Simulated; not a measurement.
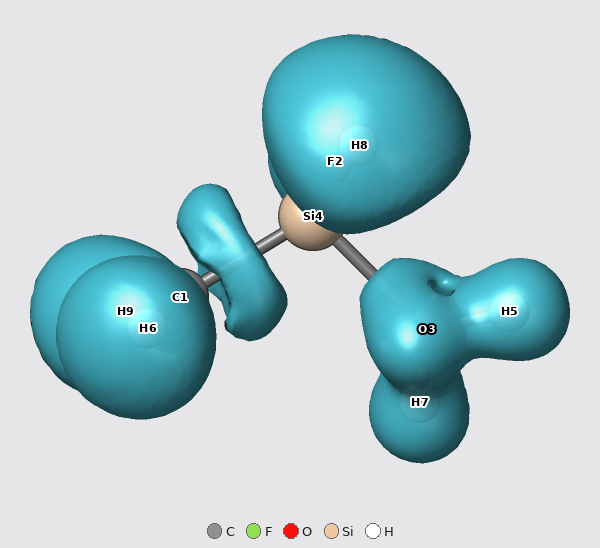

Figure. CH5FOSi (charge +1, doublet). Isosurface of the electron localisation function at 0.75 (cyan), seen across its widest extent. Core shells and regions of very low density are left out.

Geometry: B3LYP-D3(BJ)/def2-SVP.

These are results of isolated molecule in a Gaussian basis; Kohn-Sham density functional theory, functional PBE0, not measurements.

Input

```
crystal:
  periodic: [false, false, false]
  atoms:
    - symbol: C
      position_ang: [-0.786762, -1.046890, 0.717350]
    - symbol: F
      position_ang: [-0.730890, -0.164362, -2.003832]
    - symbol: O
      position_ang: [1.612727, -0.344604, -0.754058]
    - symbol: Si
      position_ang: [-0.185547, 0.119367, -0.528743]
    - symbol: H
      position_ang: [2.250625, 0.226396, -1.228351]
    - symbol: H
      position_ang: [-0.623343, -0.890298, 1.790009]
    - symbol: H
      position_ang: [1.920513, -1.272738, -0.768549]
    - symbol: H
      position_ang: [0.007824, 1.547882, -0.262461]
    - symbol: H
      position_ang: [-1.400347, -1.912743, 0.441334]
basis:
  gaussian:
    orbitals: def2-TZVPD
total_charge: 1
magnetization:
  spin_polarized: true
  initial_magnetization: 1
hamiltonian:
  xc: pbe0
output:
  forces: true
  orbitals: {seedname: orbitals}
```

Command:

```sh
dft run input.yaml --threads 2 --pin off --max-ram 4350MiB --events-out events.jsonl --progress --plain --runs-dir runs
```

Q: What do the ELF domains correspond to?

A: The surface consists of one region between bonded C–Si atoms (shared pairs), three regions around hydrogen nuclei, one region wrapped around F (its lone pairs, merged into a ring or cap) and one joined region spread over several atoms (H, O), in which their bonds and any lone pairs are merged. Profiles from the grid: Si–F (1.60 Å): the ELF peaks at about 0.85 in the valence shell of F, 0.6 Å from its nucleus, and is about 0.50 at the midpoint. C–Si (1.81 Å): the ELF peaks at about 0.95 between the atoms, as expected for localised, covalent bonding.

Run time: the run behind this (9 atoms in its input) took 14 s of wall time on 2 threads of Intel Xeon at 2.5 GHz (Skylake/Cascade Lake). The host was shared with other jobs. The program was a development build.
